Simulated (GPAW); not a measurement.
# PbO: electron bands

A single layer of PbO with a hexagonal cell, 1.0 Å from its lowest to its highest nuclei, a = 3.440 Å in the plane. The plot shows bands taken from an LDA calculation by GPAW (a plane-wave cutoff of 600 eV). Dots are the computed points. Zero is the top of the valence band.

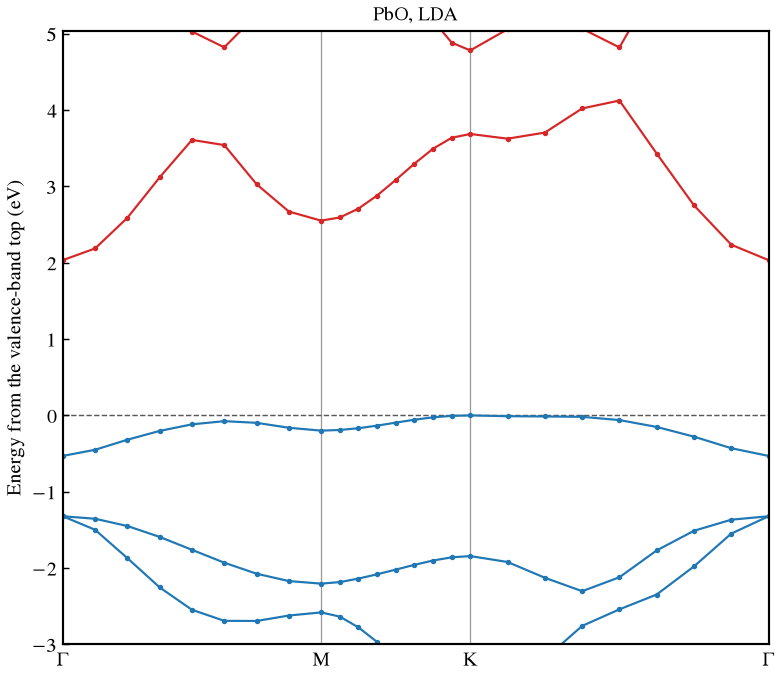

## Questions

1. Where on the path does the valence band peak?
2. Where does the lowest empty state lie?
3. Is the gap on this path direct, and how large is it?

## Answers

1. At K.
2. At Γ.
3. Indirect, 2.03 eV; the smallest vertical gap is 2.56 eV.

LDA as a rule gives too small a gap, so the measured one is probably larger. Spin–orbit coupling is left out.

Measured cost of this study's runs, whether or not they are used above (GPAW, LDA, PbO, 2 atoms, cutoff 600 eV), all on 4 MPI ranks of Arm Neoverse V2, shared host:

| run | k-mesh | wall time |
| --- | --- | --- |
| SCF | 12×12×1 | 6.8 s |
| bands | – | 9.1 s |

Each time is that of one step. Some steps read the files of earlier runs, which need not all be listed here.
